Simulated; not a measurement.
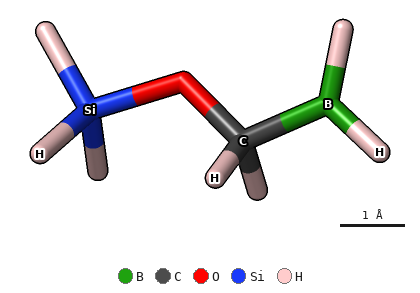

**Figure 1.** The structure (stick view, seen at a tilt).

## Single-point calculation of CH$_{7}$BOSi

- system: CH$_{7}$BOSi, SMILES BCO[SiH3]
- method: RHF/aug-cc-pVTZ

The geometry comes from this level: PBE0-D4/def2-TZVP.

Input file
```yaml
crystal:
  periodic: [false, false, false]
  atoms:
    - {symbol: B, position_ang: [-0.998011, 1.877448, -0.286500]}
    - {symbol: C, position_ang: [-0.120384, 0.611724, -0.435345]}
    - {symbol: O, position_ang: [-0.189461, -0.305374, 0.639130]}
    - {symbol: Si, position_ang: [0.681063, -1.699227, 0.646046]}
    - {symbol: H, position_ang: [-0.965461, 2.677740, -1.176225]}
    - {symbol: H, position_ang: [-1.686259, 2.064304, 0.670733]}
    - {symbol: H, position_ang: [-0.397885, 0.127405, -1.390564]}
    - {symbol: H, position_ang: [0.919776, 0.947671, -0.605921]}
    - {symbol: H, position_ang: [0.360724, -2.394028, 1.913542]}
    - {symbol: H, position_ang: [2.141279, -1.410544, 0.566259]}
    - {symbol: H, position_ang: [0.320120, -2.554019, -0.520553]}
basis:
  gaussian: {orbitals: aug-cc-pVTZ, final_grid: {core_spheres: 5, valence_spheres: 4, degree: 11}}
hamiltonian: {xc: {name: HF}}
scf: {lower_state_search: full}
multiplicity: 3
output: {forces: true}
```

Hardware: 2 threads of Intel Xeon, 15 GiB of memory available, shared host.

Run as:
```bash
dft run in.yaml --threads 2 --pin off --events-out ev --progress --plain --max-ram 4352MiB
```

The program's output
```
Error: YAML parse error: error: line 19 column 1: unknown field `multiplicity`, expected one of crystal, accuracy, basis, kpoints, hamiltonian, magnetization, projection, total_charge, correlation, batch, efield, external_charges, scf, relax, neb, saddle, md, ramp, phonons, dielectric, real_time, elastic, magnetic_configurations, gw, evaluate, workflow, output, checkpoint, execution
  --> <input>:19:1
   |
17 | hamiltonian: {xc: {name: HF}}
18 | scf: {lower_state_search: full}
19 | multiplicity: 3
   | ^ unknown field `multiplicity`, expected one of crystal, accuracy, basis, kpoints, hamiltonian, magnetization, projection, total_charge, correlation, batch, efield, external_charges, scf, relax, neb, saddle, md, ramp, phonons, dielectric, real_time, elastic, magnetic_configurations, gw, evaluate, workflow, output, checkpoint, execution
20 | output: {forces: true}
   |
```

What the run reported

```json
{"quantity": "outcome", "value": "refused by the program"}
```

Diagnosis

This input holds a deliberate fault: key. The program refused the input: “YAML parse error: error: line 19 column 1: unknown field `multiplicity`, expected one of crystal, accuracy, basis, kpoints, hamiltonian, magnetization, projection, total_charge, correlation, batch, efield, external_charges, scf, relax, neb, saddle, md, ramp, phonons, dielectric, real_time, elastic, …”

Time and hardware: the run behind this (11 atoms in its input) lasted 0.05 s of wall time on 2 threads of Intel Xeon Platinum 8488C. The machine was shared with other jobs. The program was a development build.
